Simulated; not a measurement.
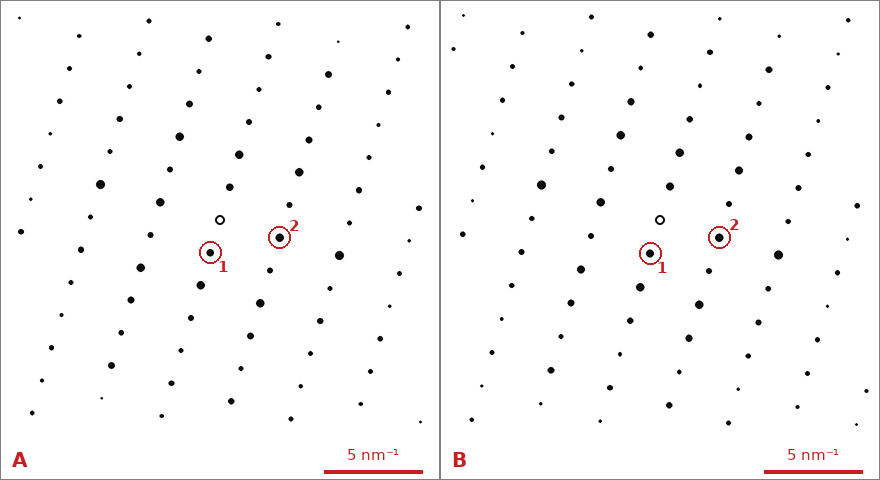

Kinematic electron diffraction patterns (120 kV, B = 0.5 Å², same scale) along [110] of the run's own cell, for the start and the end of one relaxation of SnIrS3 with DFT PBE, scalar-relativistic, plane waves, PAW. k mesh 8×8×8. The start is a generated model structure, and the relaxation ends in the nearest stationary point of its symmetry, not necessarily the ground state. Spot 1 is 0 0 -1 and spot 2 is -1 1 0 in both.

Start structure:

```
Sn Ir S
1.0
     4.42773    0.00000    0.00000
     0.00000    4.42773    0.00000
     0.00000    0.00000    5.73533
Sn Ir S
1 1 3
Direct
  0.00000 0.00000 0.12923
  0.50000 0.50000 0.55302
  0.50000 0.50000 0.94119
  0.00000 0.50000 0.41828
  0.50000 0.00000 0.41828
```

Q: Which pattern belongs to the start structure, and which to the relaxed one?

A: A is the start: its cell gives d(1) = 5.735 Å, d(2) = 3.131 Å and an angle of 90.0°. B is the relaxed structure, with d(1) = 5.584 Å (-2.6 %), d(2) = 3.168 Å (+1.2 %) and 90.0°.

Q: What did the relaxation do to the structure and the energy?

A: The volume changed by -0.3 % to 22.41 Å³ an atom; with the mean shift removed, the atoms moved by up to 0.05 Å relative to the cell; the space group stayed P4mm (No. 99); the free energy fell by 4.3 meV an atom. Relaxed cell: a = 4.480 Å, b = 4.480 Å, c = 5.584 Å, α = 90.00°, β = 90.00°, γ = 90.00°.

Timing: the PBE cell relaxation behind this (5 atoms in its input) took 3.5 min on one thread of Arm Neoverse V1, with a peak memory of 0.48 GiB. Launch command: `dft run input.yaml --threads 1 --pin off --max-ram 2560MiB --backend cpu --events-out ev --progress --plain --runs-dir out`. The host was shared, so the time is rough. The program was a development build.
